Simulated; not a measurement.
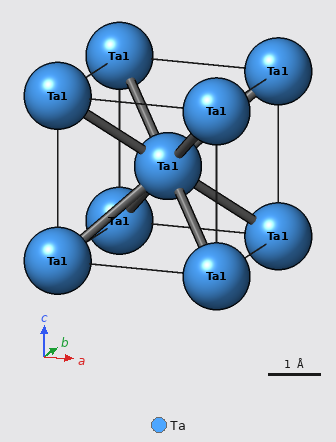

*The starting structure (ball-and-stick view of the cell 2 times as large as that of the calculation, set on its symmetry axes, seen slightly off an axis; atoms are numbered from 1 in the order of the input).*

## Geometry relaxation, with input and output: Ta (part 1 of 2)

The run: geometry relaxation of Ta (1 atom in the cell). Method and program: DFT, r2SCAN, PAW with the program's default frozen-core files, scalar-relativistic, no spin polarisation.

The structure was built on a prototype by a generator; it need not be a known phase. It belongs to a series of runs on one base structure; here: bulk cell relaxed. Figures and captions count atoms from 1; the log counts them from 0 in places.

### The input
```yaml
crystal:
  lattice:
    - [-1.6515748661, 1.6515748661, 1.6515748661]
    - [1.6515748661, -1.6515748661, 1.6515748661]
    - [1.6515748661, 1.6515748661, -1.6515748661]
  atoms:
    - { symbol: Ta, position: [0.0, 0.0, 0.0] }
kpoints:
  mp_grid: { grid: [18, 18, 18] }
scf:
  occupations: { method: fermi_dirac, width: 0.1 }
hamiltonian:
  xc: r2scan
  pseudopotentials: { kind: paw }
output:
  forces: true
  stress: true
  write_density: true
  write_potential: true
  elf: true
  volumetric_format: npy
relax:
  f_tol: 0.005
  max_steps: 40
  cell: {}
```

Run on 2 threads of Intel Xeon (Sapphire Rapids), 32 GiB of memory available, shared host.

Command:
```bash
dft run input.yaml --threads 2 --pin off --max-ram 4096MiB --backend cpu --events-out ev --progress --plain --runs-dir out
```

### The program's output
```
Engine: dft, x86_64-unknown-linux-gnu
Pseudopotentials: kind: paw
Pseudopotential: Ta, paw, valence charge 13, recommended cutoff 500 eV (meta_gga), Ta.paw
Functional definition: r2SCAN
  parameter k0 = 0.174
  parameter k1 = 0.065
  parameter a1 = 4.9479
  exchange = r2scan_x(k0 = k0, k1 = k1, a1 = a1)
  correlation = r2scan_c
Crystal: 1 atoms, lattice volume = 18.020 Å³
Basis set: ecut = 500 eV, 459 PW (Γ), exchange–correlation on 96×96×96 points (64 copies of the dense FFT grid, shifted against one another)
Bands: 11, of which v1, the nominal top of the filled ones, is band 7 counted from 1 (6 counted from 0)
Symmetry: 48 space group operations
Space group: Im-3m (ITA 229), of the structure as read, at distance tolerance 2.6e-5 Å
k-points: 195 of 5832
Non-local potential: Ta, projectors of the file, l = 0: 3, l = 1: 2, l = 2: 2, l = 3: 1
PAW form: soft (Blöchl's): semilocal exchange-correlation on the pseudo side does not see the compensation charge
PAW frozen core: Ta, regenerated for the run's functional (the file was generated under x = pbe(κ = 0.804, μ = 0.2195149727645171), c = pbe(β = 0.06672455060314922))
PAW one-centre angular grid: Ta, 590 points (default); XC on 160 Gauss nodes
Initial density: superposition of atomic densities (neutral atoms: chi_scale 0, normalization atom), corrected by the library's trained network
Initial wavefunctions: pseudopotential atomic-orbital guess
Functional: x = r2scan, c = r2scan; τ floored in thin density (d = 2e-4 eV/Å³)
SCF iter   1: F=—  HF=-9944.321102 eV  |F-HF|=—  |Δ(HF+E_count)|=         —  Δρ=6.11e-3  dr2=1.68e-3  dr2_τ=1.54e-2  ethr=1.77e-3  ⟨swp⟩=5.5  Hψ=12838  notcnv=0
preconditioner: auto → none  [metal: Δε(μ)=0.019 eV  Ē_g=8.753 eV  σ=0.100 eV  W_gap=0.05  n_scr=0 (ndim 8)  ℏωp=19.6 eV  f_vac=0.000  D(μ)=1.24/eV (n_scr^D=12)]
SCF iter   2: F=—  HF=-9944.338441 eV  |F-HF|=—  |Δ(HF+E_count)|=   1.73e-2  Δρ=3.53e-3  dr2=6.52e-4  dr2_τ=2.31e-4  ethr=1.30e-5  ⟨swp⟩=2.1  Hψ=5269  notcnv=0  defer=8
SCF iter   3: F=—  HF=-9944.339228 eV  |F-HF|=—  |Δ(HF+E_count)|=   7.87e-4  Δρ=3.53e-4  dr2=1.71e-5  dr2_τ=1.32e-5  ethr=5.01e-6  ⟨swp⟩=2.0  Hψ=3085  notcnv=0  defer=8
SCF iter   4: F=—  HF=-9944.339224 eV  |F-HF|=—  |Δ(HF+E_count)|=   3.33e-6  Δρ=1.45e-4  dr2=1.58e-6  dr2_τ=8.96e-7  ethr=1.32e-7  ⟨swp⟩=2.5  Hψ=3358  notcnv=0  defer=8
SCF iter   5: F=—  HF=-9944.339225 eV  |F-HF|=—  |Δ(HF+E_count)|=   7.36e-7  Δρ=8.35e-5  dr2=5.04e-7  dr2_τ=2.12e-7  ethr=1.21e-8  ⟨swp⟩=1.0  Hψ=2132  notcnv=0  defer=8
SCF iter   6: F=-9944.339225 eV  HF=-9944.339225 eV  |F-HF|=8.20e-9  |Δ(HF+E_count)|=   2.22e-7  Δρ=1.33e-5  dr2=1.51e-8  dr2_τ=8.14e-9  ethr=7.69e-10  ⟨swp⟩=6.0  Hψ=11924  notcnv=0
SCF 1 converged in 6 iterations: F = -9944.339225 eV  dr2 = 1.51e-8
  greatest PAW one-centre occupation: 0.998 electrons in one spin orbital (limit 2), on the Ta atom at site 0 (counted from 0), in its partial waves of l = 0
relax step   1: F+E_penalty+E_count = -9944.33922543 eV  Δ(F+E_penalty+E_count) = +0.000e0 eV  max|allowed force component| = 0.000e0 eV/Å  Δτ_max = 0.0000 Å  P = +0.490 GPa  Ω = 18.020 Å³  (6 SCF iters, dr2 threshold 1.00e-7 eV, accepted)
Crystal: 1 atoms, lattice volume = 18.195 Å³
Initial density: handed on by an earlier stage of this run
Initial wavefunctions: those handed on with the density
iter 1 solved again at ethr=4.01e-7 eV; its pass at ethr=3.10e-3 eV (dr2=5.22e-5 eV) is discarded
SCF iter   1: F=—  HF=-9944.337009 eV  |F-HF|=—  |Δ(HF+E_count)|=         —  Δρ=5.02e-4  dr2=4.08e-5  dr2_τ=1.10e-3  ethr=4.01e-7  ⟨swp⟩=2.3  Hψ=14860  notcnv=0
preconditioner: auto → none  [metal: Δε(μ)=0.037 eV  Ē_g=8.669 eV  σ=0.100 eV  W_gap=0.09  n_scr=0 (ndim 8)  ℏωp=19.5 eV  f_vac=0.000  D(μ)=1.26/eV (n_scr^D=12)]
SCF iter   2: F=—  HF=-9944.338630 eV  |F-HF|=—  |Δ(HF+E_count)|=   1.62e-3  Δρ=1.65e-4  dr2=1.60e-6  dr2_τ=1.36e-6  ethr=3.14e-7  ⟨swp⟩=2.0  Hψ=3455  notcnv=0
SCF iter   3: F=—  HF=-9944.338636 eV  |F-HF|=—  |Δ(HF+E_count)|=   6.04e-6  Δρ=9.43e-5  dr2=5.13e-7  dr2_τ=1.48e-7  ethr=7.69e-10  ⟨swp⟩=8.9  Hψ=11730  notcnv=0
SCF iter   4: F=-9944.338638 eV  HF=-9944.338638 eV  |F-HF|=8.48e-10  |Δ(HF+E_count)|=   1.59e-6  Δρ=3.25e-6  dr2=8.30e-10  dr2_τ=2.02e-9  ethr=7.69e-10  ⟨swp⟩=6.3  Hψ=11958  notcnv=0
SCF 2 converged in 4 iterations: F = -9944.338638 eV  dr2 = 8.30e-10
relax step   2: F+E_penalty+E_count = -9944.33863751 eV  Δ(F+E_penalty+E_count) = +5.879e-4 eV  max|allowed force component| = 0.000e0 eV/Å  Δτ_max = 0.0000 Å  P = -1.431 GPa  Ω = 18.195 Å³  energy of the carried Pulay correction = -6.599e-5 eV  (4 SCF iters, dr2 threshold 1.00e-7 eV, rejected (line search))
Crystal: 1 atoms, lattice volume = 18.064 Å³
iter 1 solved again at ethr=2.19e-7 eV; its pass at ethr=3.10e-3 eV (dr2=2.85e-5 eV) is discarded
SCF iter   1: F=—  HF=-9944.338384 eV  |F-HF|=—  |Δ(HF+E_count)|=         —  Δρ=3.69e-4  dr2=2.21e-5  dr2_τ=6.07e-4  ethr=2.19e-7  ⟨swp⟩=2.3  Hψ=14796  notcnv=0
preconditioner: auto → none  [metal: Δε(μ)=0.032 eV  Ē_g=8.734 eV  σ=0.100 eV  W_gap=0.08  n_scr=0 (ndim 8)  ℏωp=19.5 eV  f_vac=0.000  D(μ)=1.25/eV (n_scr^D=12)]
SCF iter   2: F=—  HF=-9944.339272 eV  |F-HF|=—  |Δ(HF+E_count)|=   8.88e-4  Δρ=1.24e-4  dr2=9.08e-7  dr2_τ=8.09e-7  ethr=1.70e-7  ⟨swp⟩=2.1  Hψ=3466  notcnv=0
SCF iter   3: F=—  HF=-9944.339274 eV  |F-HF|=—  |Δ(HF+E_count)|=   2.24e-6  Δρ=7.15e-5  dr2=2.95e-7  dr2_τ=8.32e-8  ethr=6.98e-9  ⟨swp⟩=2.7  Hψ=3362  notcnv=0
SCF iter   4: F=—  HF=-9944.339275 eV  |F-HF|=—  |Δ(HF+E_count)|=   9.20e-7  Δρ=1.79e-6  dr2=2.28e-10  dr2_τ=7.02e-10  ethr=2.27e-9  ⟨swp⟩=2.0  Hψ=3222  notcnv=0
SCF iter   5: F=—  HF=-9944.339275 eV  |F-HF|=—  |Δ(HF+E_count)|=  8.11e-10  Δρ=6.36e-7  dr2=5.59e-11  dr2_τ=1.60e-11  ethr=1.00e-12  ⟨swp⟩=6.6  Hψ=8890  notcnv=0
SCF iter   6: F=-9944.339275 eV  HF=-9944.339275 eV  |F-HF|=0.00e0  |Δ(HF+E_count)|=  3.09e-11  Δρ=2.49e-7  dr2=5.25e-12  dr2_τ=8.66e-13  ethr=1.00e-12  ⟨swp⟩=4.0  Hψ=9432  notcnv=0
SCF 3 converged in 6 iterations: F = -9944.339275 eV  dr2 = 5.25e-12
relax step   3: F+E_penalty+E_count = -9944.33927531 eV  Δ(F+E_penalty+E_count) = -4.988e-5 eV  max|allowed force component| = 0.000e0 eV/Å  Δτ_max = 0.0000 Å  P = -0.005 GPa  Ω = 18.064 Å³  energy of the carried Pulay correction = -1.676e-5 eV  (6 SCF iters, accepted)
Initial wavefunctions: pseudopotential atomic-orbital guess (no wavefunctions were taken with the density)
iter 1 solved again at ethr=2.30e-8 eV; its pass at ethr=3.10e-3 eV (dr2=2.99e-6 eV) is discarded
SCF iter   1: F=—  HF=-9944.339291 eV  |F-HF|=—  |Δ(HF+E_count)|=         —  Δρ=6.04e-6  dr2=7.22e-10  dr2_τ=7.67e-9  ethr=2.30e-8  ⟨swp⟩=3.4  Hψ=19113  notcnv=0
preconditioner: auto → none  [metal: Δε(μ)=0.040 eV  Ē_g=8.733 eV  σ=0.100 eV  W_gap=0.10  n_scr=0 (ndim 8)  ℏωp=19.5 eV  f_vac=0.000  D(μ)=1.25/eV (n_scr^D=12)]
SCF iter   2: F=—  HF=-9944.339292 eV  |F-HF|=—  |Δ(HF+E_count)|=   1.18e-6  Δρ=3.02e-6  dr2=1.76e-10  dr2_τ=2.47e-10  ethr=5.55e-12  ⟨swp⟩=2.4  Hψ=3593  notcnv=0
SCF iter   3: F=-9944.339292 eV  HF=-9944.339292 eV  |F-HF|=1.82e-12  |Δ(HF+E_count)|=  2.16e-10  Δρ=9.50e-8  dr2=5.98e-13  dr2_τ=7.91e-13  ethr=1.00e-12  ⟨swp⟩=4.2  Hψ=9905  notcnv=0
SCF 4 converged in 3 iterations: F = -9944.339292 eV  dr2 = 5.98e-13
relax step   4: F+E_penalty+E_count = -9944.33929195 eV  Δ(F+E_penalty+E_count) = -1.664e-5 eV  max|allowed force component| = 0.000e0 eV/Å  Δτ_max = 0.0000 Å  P = -0.005 GPa  Ω = 18.064 Å³  stress off target by 4.63e-3 GPa  SCF on the basis re-selected at this cell (its energy is not comparable with the rows above)  (3 SCF iters)
```

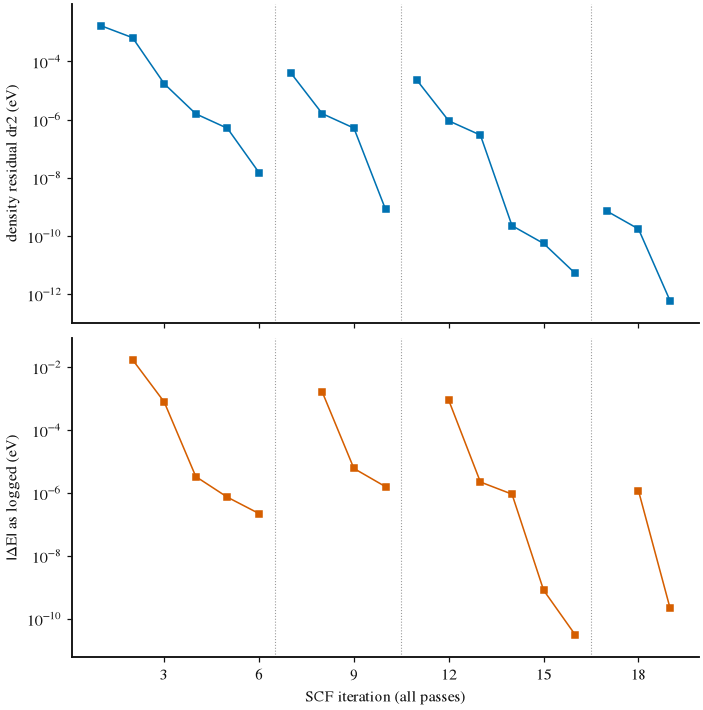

*Convergence of the self-consistent field: density residual dr2 and size of the energy change against the SCF iteration. The dotted lines part the SCF passes of the relaxation: geometry steps, rejected trials and re-solves on a re-selected basis.*

The passes take 6, 4, 6 and 3 iterations.

```
basis re-selected at this cell: Δ(F+E_penalty+E_count) = -1.664e-5 eV, ΔP = +0.000 GPa vs the last step (what re-selecting the basis moved, of the pressure what is left beyond the Pulay correction that the steps carried, after the strain that the cell walked since its last selection, with what the two solves' SCF thresholds leave and, on support functions, any second-order correction that the steps lacked; it is no measure of the basis error at this ecutwfc). This SCF's stress stands 4.63e-3 GPa from its target on what of the cell is left free (relax.cell.stress_tol is 5.00e-2 GPa) and its largest allowed force component is 0.00e0 eV/Å (relax.f_tol is 5.00e-3 eV/Å): within both
SCF converged after 3 iterations
Free energy (F): -9944.339292 eV
Harris-Foulkes:  -9944.339292 eV  (|F-HF|=1.82e-12)
Internal energy: -9944.298050 eV  (E = F + TS)
E sigma→0 (E₀):  -9944.318671 eV
Entropy (-TS):   -0.041242 eV (-41.242 meV/atom)
Fermi energy:    18.432583 eV
--- Per-component energies (eV) ---
  E_band       = -117.260195
  E_kinetic    = 366.926235
  E_local      = -549.297772  (includes V_loc(G=0)·N_el)
  E_nonlocal   = 14.980571
  E_hartree    = 190.714302
  E_xc         = -204.390440
  E_vxc        = -222.037827  (∫ρ·V_xc dr)
  E_paw        = -8422.997394  (= ΣΔE_a)
  E_vpaw       = -120.480118  (= ΣTr[D̂ρ^β])
  E_aug_tail   = 0.000085  (compensation charges beyond the density's cutoff)
  E_vtau       = 11.220009  (kinetic-family band-sum trace: ∫τ·v_τ [+ j·A + Jᵃ·Aᵃ] dr)
  E_ewald      = -1339.477356
  E_core_change = -0.756280  (= ΣΔE_core)
  E_smearing   = -0.041242  (= −TS)
  E_closure    = 0.000000  (closes the sum)
  Σ components = -9944.339292   (vs F -9944.339292, Δ=0.00e0)
--- Forces (eV/Å), atoms counted from 1 ---
  atom   1  Ta     0.00000000     0.00000000    -0.00000000
  max |Σ_I F_I| component: 1.90e-32 eV/Å
--- Stress (GPa, compression-positive) ---
       -0.004631      -0.000000      -0.000000
        0.000000      -0.004631       0.000000
       -0.000000      -0.000000      -0.004631
  P = ⅓ Tr σ = -0.0046 GPa (-0.046 kbar)
--- Band table (eV; the first three rows and the last of 195) ---
  k-point 0: bands = ["-50.4845", "-15.7533", "-15.7533", "-15.7533", "10.1392", "19.2645", "19.2645", "19.2645", "22.7412", "22.7412", "33.6915"]
```

Timing: the run behind this needed 6.5 s (wall time) on 2 threads of Intel Xeon Platinum 8488C (Sapphire Rapids). The machine was shared, so the time is rough. The program was a development build.
